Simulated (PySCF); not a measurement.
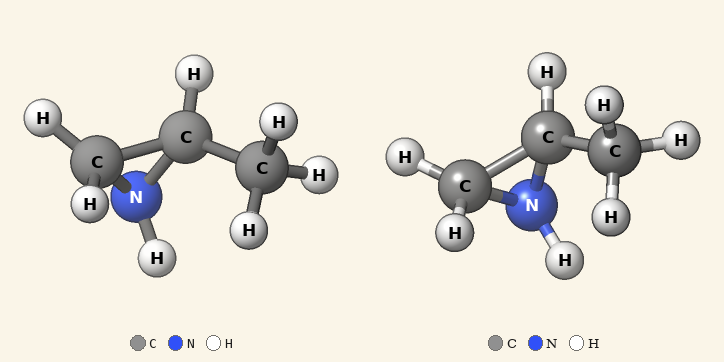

The picture comes from a calculation with PySCF.

The same structure drawn twice, from different directions.

Describe the molecule.

It has 11 atoms: 3 carbon, 7 hydrogen and 1 nitrogen (C₃H₇N). As SMILES it reads `C[C@@H]1CN1`. Independent rings (smallest set): 1 of 3 members. Among its groups: secondary amine. This geometry has C1 symmetry. Coordination, clear cases only: 1 C tetrahedral; 1 N trigonal pyramidal.

The PBE0-D3(BJ)/def2-SVP geometry optimisation behind this (11 atoms in its input) took 6.6 s on one thread of Intel Xeon 6975P-C, with a peak memory of 0.39 GiB. The host was shared with other jobs.
